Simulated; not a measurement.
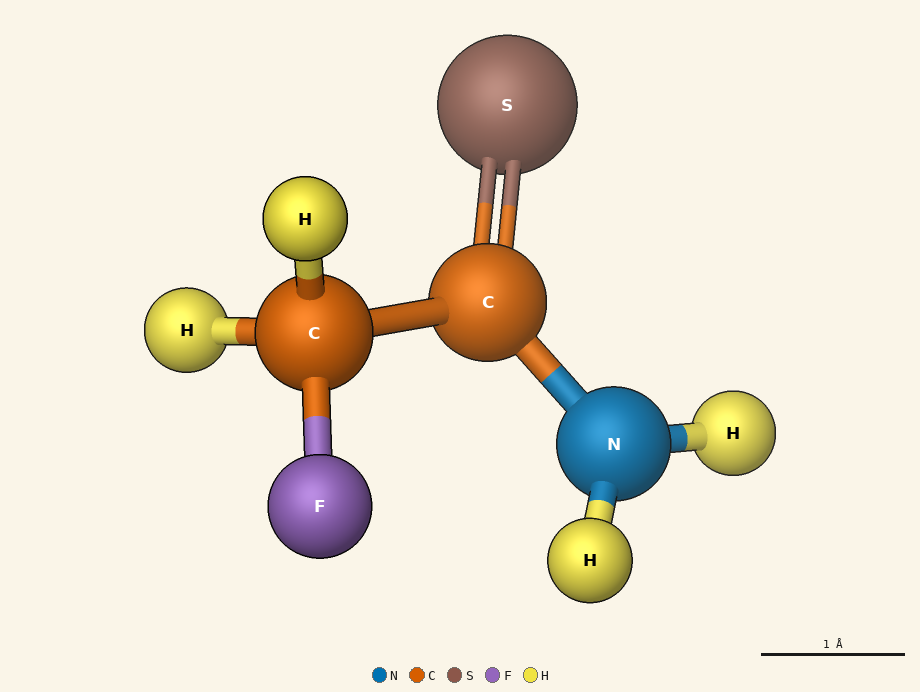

Starting geometry of the run.

Input:

```yaml
crystal:
  periodic: [false, false, false]
  atoms:
    - {symbol: N, position_ang: [-1.286748, -0.249631, 0.196212]}
    - {symbol: C, position_ang: [-0.096423, 0.217719, 0.554976]}
    - {symbol: S, position_ang: [0.255436, 0.948752, 1.981055]}
    - {symbol: C, position_ang: [0.989171, 0.035986, -0.470865]}
    - {symbol: F, position_ang: [0.524853, -0.595792, -1.614590]}
    - {symbol: H, position_ang: [-1.413813, -0.685836, -0.702632]}
    - {symbol: H, position_ang: [-2.059995, -0.162197, 0.833590]}
    - {symbol: H, position_ang: [1.790688, -0.568621, -0.042754]}
    - {symbol: H, position_ang: [1.385432, 1.013320, -0.751991]}
basis:
  gaussian: {orbitals: "6-31G*"}
hamiltonian: {xc: {name: BLYP}}
md: {timestep: 0.5 fs, n_steps: 20, ensemble: nvt_langevin, temperature: 300, initial_velocities: maxwell_boltzmann, friction: 0.01, seed: 740}
```

Command:

```sh
dft run in.yaml --threads 2 --pin off --events-out ev --progress --plain --max-ram 4352MiB
```

Output (its end):

```
mean field -17178.70997162 eV, -631.3059473091 hartree, gradient 2.1e-5 eV, S^2 0.000000; 1 other end points of the search recorded, 0 dependent functions left out
the calculation of the forces begins
reference -17178.71024380 eV, -631.3059573118 hartree; 24, 24 occupied and 63, 63 virtual orbitals, 1024 factors
md step    20: t =    10.00 fs  T =   170.0 K  F+E_penalty+E_count = -17178.70997162 eV  E_kin = 0.197757 eV  (50 SCF iters)
Total energy: -17178.71024380 eV, -631.3059573118 hartree
Atom 0 at    -1.309402    -0.251319     0.171341 Å, force     2.088861    -0.546848    -1.497303 eV/Å
Atom 1 at    -0.055197     0.176258     0.564924 Å, force    -1.518432     0.448392    -0.468609 eV/Å
Atom 2 at     0.229863     0.975643     1.968743 Å, force     0.335640     0.406543     1.128189 eV/Å
Atom 3 at     1.056063     0.012311    -0.464917 Å, force    -0.551835    -0.834712     0.832281 eV/Å
Atom 4 at     0.514483    -0.611783    -1.580253 Å, force     0.057981    -0.154673    -1.272998 eV/Å
Atom 5 at    -1.397381    -0.603012    -0.793835 Å, force     0.022519     0.090264     0.399913 eV/Å
Atom 6 at    -2.146714    -0.010401     0.645808 Å, force    -0.773097     0.385852     0.944709 eV/Å
Atom 7 at     1.810353    -0.659229    -0.052854 Å, force     0.416504    -0.169770     0.215420 eV/Å
Atom 8 at     1.534025     0.965333    -0.694368 Å, force    -0.078141     0.374953    -0.281600 eV/Å
Dipole moment:    -0.268987    -0.218070    -0.533582 e Å
```

The run converged.

Cost: the run behind this (9 atoms in its input) needed 34 s of wall time on 2 threads of Arm Neoverse V1. The host was shared with other jobs. The program was a development build.
